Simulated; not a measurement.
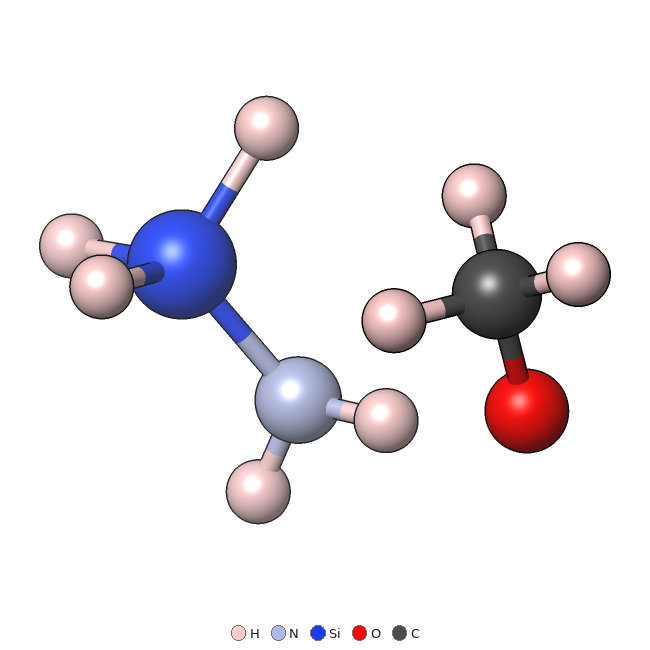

Rendered structure (ball-and-stick style). Every bond is drawn as one stick, whatever its order.

State: neutral, doublet. The geometry was computed by an optimisation with PBE0-D4/def2-TZVP.

What does the picture show?

It has 12 atoms: 1 carbon, 8 hydrogen, 1 nitrogen, 1 oxygen and 1 silicon (CH₈NOSi). Judged by distances it falls into 2 fragments: H5NSi, CH3O. The point group is C1. It is an open-shell species. Coordination, clear cases only: 1 Si tetrahedral; 1 C tetrahedral.

Time and hardware: the PBE0-D4/def2-TZVP run behind this (12 atoms in its input) needed 36 s of wall time on 8 threads of AMD EPYC 9R45. The host was shared, so the time is rough. The program was a development build.
